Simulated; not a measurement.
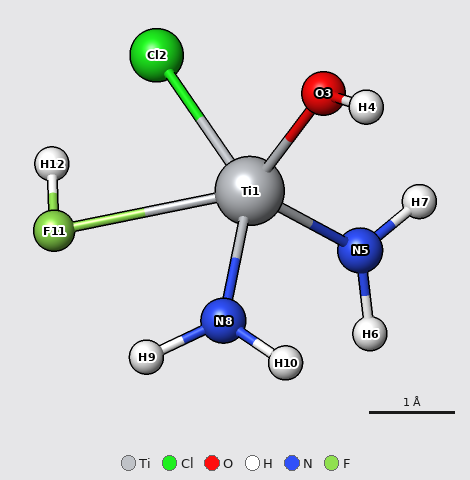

**Figure 1.** The input geometry (ball-and-stick view, seen at a tilt; atoms are numbered from 1 in the order of the input). Sticks mark near contacts.

TiN2H6ClOF: molecular dynamics (part 1 of 4)

The run: molecular dynamics of TiN2H6ClOF. Method and program: RKS B3LYP/def2-SVP.

It belongs to a series of runs on one base structure; here: dynamics from the highest image of the converged band. Figures and captions count atoms from 1; the log counts them from 0 in places.

What the program printed:
```
Engine: dft, aarch64-unknown-linux-gnu
Functional definition: B3LYP
  parameter a0 = 0.2
  parameter ax = 0.72
  parameter ac = 0.81
  exchange = (1 - a0 - ax)*slater_x + ax*b88_x + a0*exact_x
  correlation = (1 - ac)*vwn_rpa_c + ac*lyp_c
1505 factors; integrals over basis functions are off by at most 2.8e-4 eV
mean field evaluation 1: about -43450.6961 eV, gradient 1.1e2 eV
mean field evaluation 2: about -43042.7700 eV, gradient 4.3e2 eV
mean field evaluation 4: about -43466.7388 eV, gradient 5.4e1 eV
mean field evaluation 8: about -43472.6691 eV, gradient 3.0e-1 eV
mean field evaluation 16: about -43472.7079 eV, gradient 2.0e-3 eV
mean field -43472.70793507 eV, -1597.5925497542 hartree, gradient 6.8e-5 eV, S^2 0.000000; 0 other end points of the search recorded, 0 dependent functions left out
the calculation of the forces begins
reference -43472.70830317 eV, -1597.5925632815 hartree; 38, 38 occupied and 97, 97 virtual orbitals, 1505 factors
md step     0: t =     0.00 fs  T =   100.0 K  F+E_penalty+E_count = -43472.70793507 eV  E_kin = 0.129260 eV  conserved = -43472.57867508 eV  (32 SCF iters)
these checks for a lower state are left out or cut short: starts, cluster_reference, orbital_swaps, neighbouring_geometries, increment
1505 factors; integrals over basis functions are off by at most 2.9e-4 eV
mean field -43472.70519801 eV, -1597.5924491691 hartree, gradient 1.8e-5 eV, S^2 0.000000; 0 other end points of the search recorded, 0 dependent functions left out
the calculation of the forces begins
reference -43472.70556601 eV, -1597.5924626928 hartree; 38, 38 occupied and 97, 97 virtual orbitals, 1505 factors
md step     1: t =     0.50 fs  T =    97.9 K  F+E_penalty+E_count = -43472.70519801 eV  E_kin = 0.126585 eV  conserved = -43472.57861259 eV  (36 SCF iters)
[... from here on the SCF iterations and repeated set-up lines of each step are left out, up to the last step ...]
md step     2: t =     1.00 fs  T =    92.7 K  F+E_penalty+E_count = -43472.69830199 eV  E_kin = 0.119868 eV  conserved = -43472.57843444 eV  (29 SCF iters)
md step     3: t =     1.50 fs  T =    86.5 K  F+E_penalty+E_count = -43472.69004169 eV  E_kin = 0.111821 eV  conserved = -43472.57822079 eV  (30 SCF iters)
md step     4: t =     2.00 fs  T =    81.7 K  F+E_penalty+E_count = -43472.68372702 eV  E_kin = 0.105647 eV  conserved = -43472.57807984 eV  (29 SCF iters)
md step     5: t =     2.50 fs  T =    80.0 K  F+E_penalty+E_count = -43472.68153324 eV  E_kin = 0.103449 eV  conserved = -43472.57808440 eV  (30 SCF iters)
md step     6: t =     3.00 fs  T =    81.4 K  F+E_penalty+E_count = -43472.68339782 eV  E_kin = 0.105171 eV  conserved = -43472.57822638 eV  (30 SCF iters)
md step     7: t =     3.50 fs  T =    84.1 K  F+E_penalty+E_count = -43472.68714082 eV  E_kin = 0.108717 eV  conserved = -43472.57842418 eV  (30 SCF iters)
md step     8: t =     4.00 fs  T =    86.0 K  F+E_penalty+E_count = -43472.68969670 eV  E_kin = 0.111120 eV  conserved = -43472.57857654 eV  (37 SCF iters)
md step     9: t =     4.50 fs  T =    85.1 K  F+E_penalty+E_count = -43472.68866419 eV  E_kin = 0.110046 eV  conserved = -43472.57861850 eV  (37 SCF iters)
md step    10: t =     5.00 fs  T =    81.1 K  F+E_penalty+E_count = -43472.68332716 eV  E_kin = 0.104782 eV  conserved = -43472.57854503 eV  (37 SCF iters)
md step    11: t =     5.50 fs  T =    74.5 K  F+E_penalty+E_count = -43472.67476292 eV  E_kin = 0.096363 eV  conserved = -43472.57840027 eV  (37 SCF iters)
md step    12: t =     6.00 fs  T =    67.3 K  F+E_penalty+E_count = -43472.66517996 eV  E_kin = 0.086931 eV  conserved = -43472.57824930 eV  (29 SCF iters)
md step    13: t =     6.50 fs  T =    60.9 K  F+E_penalty+E_count = -43472.65690726 eV  E_kin = 0.078757 eV  conserved = -43472.57815074 eV  (29 SCF iters)
md step    14: t =     7.00 fs  T =    56.7 K  F+E_penalty+E_count = -43472.65147428 eV  E_kin = 0.073338 eV  conserved = -43472.57813644 eV  (30 SCF iters)
md step    15: t =     7.50 fs  T =    54.9 K  F+E_penalty+E_count = -43472.64910559 eV  E_kin = 0.070903 eV  conserved = -43472.57820209 eV  (30 SCF iters)
md step    16: t =     8.00 fs  T =    54.5 K  F+E_penalty+E_count = -43472.64878480 eV  E_kin = 0.070474 eV  conserved = -43472.57831043 eV  (30 SCF iters)
md step    17: t =     8.50 fs  T =    54.5 K  F+E_penalty+E_count = -43472.64884296 eV  E_kin = 0.070437 eV  conserved = -43472.57840570 eV  (30 SCF iters)
md step    18: t =     9.00 fs  T =    53.7 K  F+E_penalty+E_count = -43472.64782342 eV  E_kin = 0.069383 eV  conserved = -43472.57844016 eV  (31 SCF iters)
md step    19: t =     9.50 fs  T =    51.7 K  F+E_penalty+E_count = -43472.64520928 eV  E_kin = 0.066808 eV  conserved = -43472.57840136 eV  (30 SCF iters)
md step    20: t =    10.00 fs  T =    49.0 K  F+E_penalty+E_count = -43472.64160541 eV  E_kin = 0.063283 eV  conserved = -43472.57832201 eV  (34 SCF iters)
md step    21: t =    10.50 fs  T =    46.4 K  F+E_penalty+E_count = -43472.63823807 eV  E_kin = 0.059979 eV  conserved = -43472.57825943 eV  (29 SCF iters)
md step    22: t =    11.00 fs  T =    44.7 K  F+E_penalty+E_count = -43472.63608866 eV  E_kin = 0.057834 eV  conserved = -43472.57825439 eV  (29 SCF iters)
md step    23: t =    11.50 fs  T =    44.1 K  F+E_penalty+E_count = -43472.63527688 eV  E_kin = 0.056976 eV  conserved = -43472.57830129 eV  (29 SCF iters)
md step    24: t =    12.00 fs  T =    43.9 K  F+E_penalty+E_count = -43472.63513051 eV  E_kin = 0.056774 eV  conserved = -43472.57835695 eV  (30 SCF iters)
md step    25: t =    12.50 fs  T =    43.7 K  F+E_penalty+E_count = -43472.63481942 eV  E_kin = 0.056441 eV  conserved = -43472.57837807 eV  (30 SCF iters)
md step    26: t =    13.00 fs  T =    43.1 K  F+E_penalty+E_count = -43472.63400978 eV  E_kin = 0.055658 eV  conserved = -43472.57835206 eV  (30 SCF iters)
md step    27: t =    13.50 fs  T =    42.4 K  F+E_penalty+E_count = -43472.63307570 eV  E_kin = 0.054777 eV  conserved = -43472.57829840 eV  (30 SCF iters)
md step    28: t =    14.00 fs  T =    42.2 K  F+E_penalty+E_count = -43472.63282539 eV  E_kin = 0.054577 eV  conserved = -43472.57824873 eV  (29 SCF iters)
md step    29: t =    14.50 fs  T =    43.2 K  F+E_penalty+E_count = -43472.63402332 eV  E_kin = 0.055796 eV  conserved = -43472.57822719 eV  (29 SCF iters)
md step    30: t =    15.00 fs  T =    45.5 K  F+E_penalty+E_count = -43472.63700316 eV  E_kin = 0.058760 eV  conserved = -43472.57824341 eV  (30 SCF iters)
md step    31: t =    15.50 fs  T =    48.9 K  F+E_penalty+E_count = -43472.64149335 eV  E_kin = 0.063197 eV  conserved = -43472.57829608 eV  (29 SCF iters)
md step    32: t =    16.00 fs  T =    52.8 K  F+E_penalty+E_count = -43472.64663907 eV  E_kin = 0.068267 eV  conserved = -43472.57837233 eV  (30 SCF iters)
md step    33: t =    16.50 fs  T =    56.3 K  F+E_penalty+E_count = -43472.65121242 eV  E_kin = 0.072764 eV  conserved = -43472.57844810 eV  (29 SCF iters)
md step    34: t =    17.00 fs  T =    58.4 K  F+E_penalty+E_count = -43472.65401409 eV  E_kin = 0.075525 eV  conserved = -43472.57848946 eV  (30 SCF iters)
md step    35: t =    17.50 fs  T =    58.8 K  F+E_penalty+E_count = -43472.65441094 eV  E_kin = 0.075944 eV  conserved = -43472.57846667 eV  (31 SCF iters)
md step    36: t =    18.00 fs  T =    57.6 K  F+E_penalty+E_count = -43472.65278346 eV  E_kin = 0.074407 eV  conserved = -43472.57837636 eV  (30 SCF iters)
md step    37: t =    18.50 fs  T =    55.9 K  F+E_penalty+E_count = -43472.65055301 eV  E_kin = 0.072299 eV  conserved = -43472.57825435 eV  (29 SCF iters)
md step    38: t =    19.00 fs  T =    55.3 K  F+E_penalty+E_count = -43472.64960792 eV  E_kin = 0.071444 eV  conserved = -43472.57816397 eV  (29 SCF iters)
md step    39: t =    19.50 fs  T =    56.6 K  F+E_penalty+E_count = -43472.65133773 eV  E_kin = 0.073181 eV  conserved = -43472.57815680 eV  (30 SCF iters)
md step    40: t =    20.00 fs  T =    60.0 K  F+E_penalty+E_count = -43472.65584894 eV  E_kin = 0.077610 eV  conserved = -43472.57823912 eV  (29 SCF iters)
md step    41: t =    20.50 fs  T =    64.6 K  F+E_penalty+E_count = -43472.66186768 eV  E_kin = 0.083498 eV  conserved = -43472.57836970 eV  (30 SCF iters)
md step    42: t =    21.00 fs  T =    68.8 K  F+E_penalty+E_count = -43472.66736426 eV  E_kin = 0.088875 eV  conserved = -43472.57848886 eV  (29 SCF iters)
md step    43: t =    21.50 fs  T =    71.1 K  F+E_penalty+E_count = -43472.67047464 eV  E_kin = 0.091924 eV  conserved = -43472.57855077 eV  (29 SCF iters)
md step    44: t =    22.00 fs  T =    70.9 K  F+E_penalty+E_count = -43472.67022669 eV  E_kin = 0.091689 eV  conserved = -43472.57853795 eV  (34 SCF iters)
md step    45: t =    22.50 fs  T =    68.4 K  F+E_penalty+E_count = -43472.66682880 eV  E_kin = 0.088369 eV  conserved = -43472.57845980 eV  (29 SCF iters)
md step    46: t =    23.00 fs  T =    64.4 K  F+E_penalty+E_count = -43472.66152632 eV  E_kin = 0.083181 eV  conserved = -43472.57834527 eV  (30 SCF iters)
md step    47: t =    23.50 fs  T =    60.3 K  F+E_penalty+E_count = -43472.65613067 eV  E_kin = 0.077894 eV  conserved = -43472.57823687 eV  (31 SCF iters)
md step    48: t =    24.00 fs  T =    57.4 K  F+E_penalty+E_count = -43472.65234137 eV  E_kin = 0.074162 eV  conserved = -43472.57817896 eV  (29 SCF iters)
md step    49: t =    24.50 fs  T =    56.4 K  F+E_penalty+E_count = -43472.65105441 eV  E_kin = 0.072855 eV  conserved = -43472.57819978 eV  (29 SCF iters)
md step    50: t =    25.00 fs  T =    57.0 K  F+E_penalty+E_count = -43472.65194431 eV  E_kin = 0.073652 eV  conserved = -43472.57829221 eV  (29 SCF iters)
md step    51: t =    25.50 fs  T =    58.2 K  F+E_penalty+E_count = -43472.65359131 eV  E_kin = 0.075180 eV  conserved = -43472.57841112 eV  (30 SCF iters)
md step    52: t =    26.00 fs  T =    58.6 K  F+E_penalty+E_count = -43472.65418006 eV  E_kin = 0.075685 eV  conserved = -43472.57849491 eV  (30 SCF iters)
md step    53: t =    26.50 fs  T =    57.2 K  F+E_penalty+E_count = -43472.65243380 eV  E_kin = 0.073932 eV  conserved = -43472.57850193 eV  (30 SCF iters)
md step    54: t =    27.00 fs  T =    54.0 K  F+E_penalty+E_count = -43472.64823349 eV  E_kin = 0.069795 eV  conserved = -43472.57843825 eV  (30 SCF iters)
md step    55: t =    27.50 fs  T =    49.6 K  F+E_penalty+E_count = -43472.64252643 eV  E_kin = 0.064175 eV  conserved = -43472.57835135 eV  (30 SCF iters)
md step    56: t =    28.00 fs  T =    45.1 K  F+E_penalty+E_count = -43472.63662015 eV  E_kin = 0.058327 eV  conserved = -43472.57829304 eV  (30 SCF iters)
md step    57: t =    28.50 fs  T =    41.1 K  F+E_penalty+E_count = -43472.63140694 eV  E_kin = 0.053125 eV  conserved = -43472.57828232 eV  (30 SCF iters)
md step    58: t =    29.00 fs  T =    37.7 K  F+E_penalty+E_count = -43472.62706832 eV  E_kin = 0.048769 eV  conserved = -43472.57829932 eV  (29 SCF iters)
md step    59: t =    29.50 fs  T =    34.8 K  F+E_penalty+E_count = -43472.62335443 eV  E_kin = 0.045043 eV  conserved = -43472.57831130 eV  (30 SCF iters)
md step    60: t =    30.00 fs  T =    32.3 K  F+E_penalty+E_count = -43472.62006646 eV  E_kin = 0.041764 eV  conserved = -43472.57830236 eV  (30 SCF iters)
md step    61: t =    30.50 fs  T =    30.2 K  F+E_penalty+E_count = -43472.61730737 eV  E_kin = 0.039026 eV  conserved = -43472.57828145 eV  (30 SCF iters)
md step    62: t =    31.00 fs  T =    28.7 K  F+E_penalty+E_count = -43472.61536371 eV  E_kin = 0.037093 eV  conserved = -43472.57827033 eV  (29 SCF iters)
md step    63: t =    31.50 fs  T =    27.9 K  F+E_penalty+E_count = -43472.61438667 eV  E_kin = 0.036101 eV  conserved = -43472.57828591 eV  (30 SCF iters)
md step    64: t =    32.00 fs  T =    27.7 K  F+E_penalty+E_count = -43472.61413536 eV  E_kin = 0.035806 eV  conserved = -43472.57832948 eV  (30 SCF iters)
md step    65: t =    32.50 fs  T =    27.5 K  F+E_penalty+E_count = -43472.61395470 eV  E_kin = 0.035569 eV  conserved = -43472.57838545 eV  (30 SCF iters)
md step    66: t =    33.00 fs  T =    26.8 K  F+E_penalty+E_count = -43472.61301201 eV  E_kin = 0.034584 eV  conserved = -43472.57842815 eV  (30 SCF iters)
md step    67: t =    33.50 fs  T =    25.0 K  F+E_penalty+E_count = -43472.61069249 eV  E_kin = 0.032260 eV  conserved = -43472.57843252 eV  (35 SCF iters)
md step    68: t =    34.00 fs  T =    22.1 K  F+E_penalty+E_count = -43472.60698264 eV  E_kin = 0.028596 eV  conserved = -43472.57838654 eV  (30 SCF iters)
md step    69: t =    34.50 fs  T =    18.8 K  F+E_penalty+E_count = -43472.60264949 eV  E_kin = 0.024350 eV  conserved = -43472.57829996 eV  (29 SCF iters)
md step    70: t =    35.00 fs  T =    16.1 K  F+E_penalty+E_count = -43472.59907679 eV  E_kin = 0.020871 eV  conserved = -43472.57820607 eV  (30 SCF iters)
md step    71: t =    35.50 fs  T =    15.2 K  F+E_penalty+E_count = -43472.59774199 eV  E_kin = 0.019592 eV  conserved = -43472.57815045 eV  (30 SCF iters)
md step    72: t =    36.00 fs  T =    16.5 K  F+E_penalty+E_count = -43472.59950699 eV  E_kin = 0.021337 eV  conserved = -43472.57816960 eV  (29 SCF iters)
md step    73: t =    36.50 fs  T =    20.0 K  F+E_penalty+E_count = -43472.60406175 eV  E_kin = 0.025796 eV  conserved = -43472.57826596 eV  (29 SCF iters)
md step    74: t =    37.00 fs  T =    24.4 K  F+E_penalty+E_count = -43472.60989241 eV  E_kin = 0.031493 eV  conserved = -43472.57839959 eV  (31 SCF iters)
md step    75: t =    37.50 fs  T =    28.2 K  F+E_penalty+E_count = -43472.61490171 eV  E_kin = 0.036397 eV  conserved = -43472.57850506 eV  (29 SCF iters)
md step    76: t =    38.00 fs  T =    30.1 K  F+E_penalty+E_count = -43472.61740355 eV  E_kin = 0.038872 eV  conserved = -43472.57853106 eV  (30 SCF iters)
md step    77: t =    38.50 fs  T =    29.8 K  F+E_penalty+E_count = -43472.61692501 eV  E_kin = 0.038458 eV  conserved = -43472.57846731 eV  (30 SCF iters)
md step    78: t =    39.00 fs  T =    27.9 K  F+E_penalty+E_count = -43472.61438721 eV  E_kin = 0.036041 eV  conserved = -43472.57834587 eV  (30 SCF iters)
md step    79: t =    39.50 fs  T =    25.8 K  F+E_penalty+E_count = -43472.61163189 eV  E_kin = 0.033412 eV  conserved = -43472.57821976 eV  (30 SCF iters)
md step    80: t =    40.00 fs  T =    25.1 K  F+E_penalty+E_count = -43472.61060505 eV  E_kin = 0.032468 eV  conserved = -43472.57813749 eV  (30 SCF iters)
md step    81: t =    40.50 fs  T =    26.7 K  F+E_penalty+E_count = -43472.61259061 eV  E_kin = 0.034464 eV  conserved = -43472.57812652 eV  (30 SCF iters)
md step    82: t =    41.00 fs  T =    30.6 K  F+E_penalty+E_count = -43472.61776347 eV  E_kin = 0.039575 eV  conserved = -43472.57818840 eV  (29 SCF iters)
md step    83: t =    41.50 fs  T =    36.2 K  F+E_penalty+E_count = -43472.62515571 eV  E_kin = 0.046854 eV  conserved = -43472.57830132 eV  (29 SCF iters)
md step    84: t =    42.00 fs  T =    42.2 K  F+E_penalty+E_count = -43472.63300339 eV  E_kin = 0.054577 eV  conserved = -43472.57842640 eV  (30 SCF iters)
md step    85: t =    42.50 fs  T =    47.1 K  F+E_penalty+E_count = -43472.63936785 eV  E_kin = 0.060850 eV  conserved = -43472.57851773 eV  (30 SCF iters)
md step    86: t =    43.00 fs  T =    49.8 K  F+E_penalty+E_count = -43472.64286079 eV  E_kin = 0.064323 eV  conserved = -43472.57853738 eV  (30 SCF iters)
md step    87: t =    43.50 fs  T =    50.1 K  F+E_penalty+E_count = -43472.64322680 eV  E_kin = 0.064753 eV  conserved = -43472.57847400 eV  (30 SCF iters)
md step    88: t =    44.00 fs  T =    48.8 K  F+E_penalty+E_count = -43472.64149711 eV  E_kin = 0.063142 eV  conserved = -43472.57835535 eV  (30 SCF iters)
md step    89: t =    44.50 fs  T =    47.4 K  F+E_penalty+E_count = -43472.63953842 eV  E_kin = 0.061297 eV  conserved = -43472.57824104 eV  (30 SCF iters)
md step    90: t =    45.00 fs  T =    47.1 K  F+E_penalty+E_count = -43472.63913111 eV  E_kin = 0.060941 eV  conserved = -43472.57819034 eV  (30 SCF iters)
md step    91: t =    45.50 fs  T =    48.6 K  F+E_penalty+E_count = -43472.64106521 eV  E_kin = 0.062839 eV  conserved = -43472.57822592 eV  (35 SCF iters)
md step    92: t =    46.00 fs  T =    51.4 K  F+E_penalty+E_count = -43472.64480125 eV  E_kin = 0.066481 eV  conserved = -43472.57831999 eV  (29 SCF iters)
md step    93: t =    46.50 fs  T =    54.5 K  F+E_penalty+E_count = -43472.64888772 eV  E_kin = 0.070471 eV  conserved = -43472.57841646 eV  (29 SCF iters)
md step    94: t =    47.00 fs  T =    56.7 K  F+E_penalty+E_count = -43472.65181442 eV  E_kin = 0.073347 eV  conserved = -43472.57846698 eV  (30 SCF iters)
md step    95: t =    47.50 fs  T =    57.5 K  F+E_penalty+E_count = -43472.65275825 eV  E_kin = 0.074303 eV  conserved = -43472.57845567 eV  (30 SCF iters)
md step    96: t =    48.00 fs  T =    56.8 K  F+E_penalty+E_count = -43472.65184418 eV  E_kin = 0.073445 eV  conserved = -43472.57839950 eV  (29 SCF iters)
md step    97: t =    48.50 fs  T =    55.4 K  F+E_penalty+E_count = -43472.64989354 eV  E_kin = 0.071560 eV  conserved = -43472.57833370 eV  (29 SCF iters)
md step    98: t =    49.00 fs  T =    53.8 K  F+E_penalty+E_count = -43472.64788384 eV  E_kin = 0.069591 eV  conserved = -43472.57829250 eV  (29 SCF iters)
md step    99: t =    49.50 fs  T =    52.7 K  F+E_penalty+E_count = -43472.64641975 eV  E_kin = 0.068126 eV  conserved = -43472.57829398 eV  (29 SCF iters)
md step   100: t =    50.00 fs  T =    51.9 K  F+E_penalty+E_count = -43472.64544974 eV  E_kin = 0.067115 eV  conserved = -43472.57833444 eV  (29 SCF iters)
md step   101: t =    50.50 fs  T =    51.0 K  F+E_penalty+E_count = -43472.64433159 eV  E_kin = 0.065943 eV  conserved = -43472.57838907 eV  (31 SCF iters)
md step   102: t =    51.00 fs  T =    49.4 K  F+E_penalty+E_count = -43472.64222345 eV  E_kin = 0.063801 eV  conserved = -43472.57842247 eV  (30 SCF iters)
md step   103: t =    51.50 fs  T =    46.6 K  F+E_penalty+E_count = -43472.63864028 eV  E_kin = 0.060236 eV  conserved = -43472.57840386 eV  (30 SCF iters)
md step   104: t =    52.00 fs  T =    43.0 K  F+E_penalty+E_count = -43472.63391429 eV  E_kin = 0.055586 eV  conserved = -43472.57832798 eV  (31 SCF iters)
md step   105: t =    52.50 fs  T =    39.5 K  F+E_penalty+E_count = -43472.62925162 eV  E_kin = 0.051025 eV  conserved = -43472.57822692 eV  (30 SCF iters)
md step   106: t =    53.00 fs  T =    37.2 K  F+E_penalty+E_count = -43472.62621884 eV  E_kin = 0.048059 eV  conserved = -43472.57815977 eV  (30 SCF iters)
md step   107: t =    53.50 fs  T =    36.9 K  F+E_penalty+E_count = -43472.62583570 eV  E_kin = 0.047658 eV  conserved = -43472.57817796 eV  (29 SCF iters)
md step   108: t =    54.00 fs  T =    38.3 K  F+E_penalty+E_count = -43472.62781058 eV  E_kin = 0.049525 eV  conserved = -43472.57828514 eV  (30 SCF iters)
md step   109: t =    54.50 fs  T =    40.3 K  F+E_penalty+E_count = -43472.63049512 eV  E_kin = 0.052066 eV  conserved = -43472.57842900 eV  (30 SCF iters)
md step   110: t =    55.00 fs  T =    41.1 K  F+E_penalty+E_count = -43472.63168195 eV  E_kin = 0.053150 eV  conserved = -43472.57853231 eV  (29 SCF iters)
md step   111: t =    55.50 fs  T =    39.6 K  F+E_penalty+E_count = -43472.62978082 eV  E_kin = 0.051241 eV  conserved = -43472.57853948 eV  (29 SCF iters)
md step   112: t =    56.00 fs  T =    35.8 K  F+E_penalty+E_count = -43472.62467303 eV  E_kin = 0.046227 eV  conserved = -43472.57844608 eV  (29 SCF iters)
md step   113: t =    56.50 fs  T =    30.6 K  F+E_penalty+E_count = -43472.61780018 eV  E_kin = 0.039506 eV  conserved = -43472.57829402 eV  (30 SCF iters)
```

The B3LYP/def2-SVP dynamics run behind this (12 atoms in its input) took 11 min on 4 threads of Arm Neoverse V1, with a peak memory of 0.44 GiB. The command was `dft run input.yaml --threads 4 --pin off --max-ram 5120MiB --backend cpu --events-out ev --progress --plain --runs-dir out`. The host was shared, so the time is rough. The program was a development build.
